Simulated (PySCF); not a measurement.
Run report: C3H7NO, frequency calculation

System: C3H7NO, SMILES CN(C)C=O.
Method: B3LYP/pcSseg-1 displacements along normal modes, gas phase (PySCF 2.14.0).

The input sets isotopic masses.

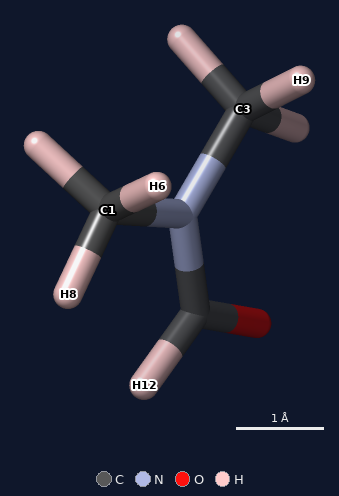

*The input geometry (stick view, seen at a tilt; atoms are numbered from 1 in the order of the input).*

Bond lengths as drawn: C–H 1.09 to 1.11 Å, C–N 1.36 to 1.45 Å and C–O 1.22 Å.

**Input file**
```
{"job": {"xc": "B3LYP", "basis": "pcSseg-1", "grid": 2, "temperatures": [300, 400], "kind": "vib", "mass_numbers": [12, 14, 12, 12, 16, 1, 1, 1, 2, 1, 1, 1]}, "charge": 0, "multiplicity": 1}
C      1.309218    -0.069256    -0.422035
N     -0.083812     0.120001    -0.071271
C     -0.684207    -0.817110     0.862267
C     -0.825068     1.140618    -0.590393
O     -1.994562     1.364866    -0.345544
H      1.953092    -0.005565     0.465899
H      1.469238    -1.049063    -0.892523
H      1.619578     0.706352    -1.128219
H     -0.158161    -0.795344     1.825873
H     -1.725824    -0.527607     1.012036
H     -0.644255    -1.839942     0.464814
H     -0.230443     1.769306    -1.285012
```

The first line tells a small driver script what to run in PySCF; the rest is the geometry in Å.

Run on 1 CPU thread, shared host.

Launched with:
```bash
OMP_NUM_THREADS=1 python <driver script> task.json out
```

**What the program printed**
```
mode    cm-1    km/mol   phi_rrr   E(+)/cm-1  E(-)/cm-1
  1    112.74     0.23       7.8      52.15      52.30
  2    161.48     0.05       3.1      45.85      45.32
  3    235.48     1.31      -2.3      47.83      47.94
  4    318.43    11.32     -61.6      55.37      59.84
  5    337.55    19.99      -2.9      62.00      62.08
  6    389.93     1.84      -1.5      70.37      70.53
  7    656.71     6.52     -53.0     116.33     120.13
  8    862.02     5.39     120.5     159.60     150.93
  9    930.99     8.15      -1.4     167.88     168.00
 10   1015.74     1.38       2.7     184.53     184.25
 11   1064.58    12.38      14.2     192.45     191.46
 12   1088.60    91.06      10.8     196.78     195.98
 13   1151.78     1.20       1.9     208.09     207.81
 14   1255.82    11.10     -74.1     223.50     228.83
 15   1320.74    52.13      32.9     239.01     236.58
 16   1347.87     0.68      -2.2     243.09     243.22
 17   1414.26    51.54      27.4     255.64     253.66
 18   1440.64    34.23     -11.4     259.01     259.84
 19   1462.37     3.67     -28.7     262.28     264.34
 20   1465.85     8.64      44.9     265.58     262.31
 21   1474.44    23.32      25.8     266.38     264.54
 22   1523.36    34.78     -72.0     271.63     276.83
 23   1773.04   446.51     471.0     336.85     302.99
 24   2226.64    22.88    1235.9     448.28     359.52
 25   2929.36    92.57   -1967.0     462.63     603.74
 26   2997.99    59.25   -1148.6     500.41     582.99
 27   3030.51    44.74    1757.2     613.42     487.28
 28   3047.11    28.24       1.7     551.56     551.39
 29   3108.28    13.09   -1587.7     507.08     621.04
 30   3139.64     2.91   -1738.6     507.68     632.45
```

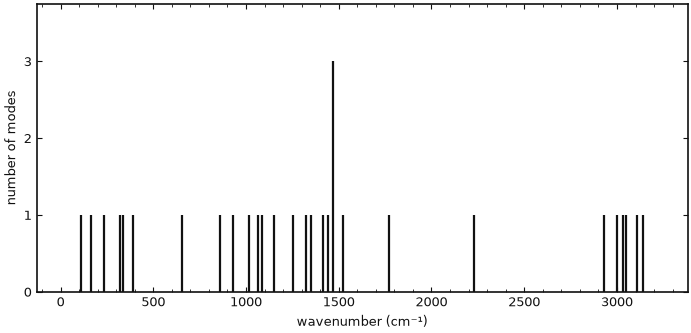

*Harmonic vibrational wavenumbers from the force constants; neighbouring modes closer than 14 cm⁻¹ are counted in one stick.*

30 modes from 113 to 3140 cm⁻¹, none imaginary.

**Results in brief**

```csv
quantity,value
outcome,converged
"wavenumbers, lowest and highest",113 and 3140 cm⁻¹
wall time,7.1 min
peak memory,0.55 GiB
```

Hardware: one thread of AMD EPYC 9R45. The machine was shared with other jobs.
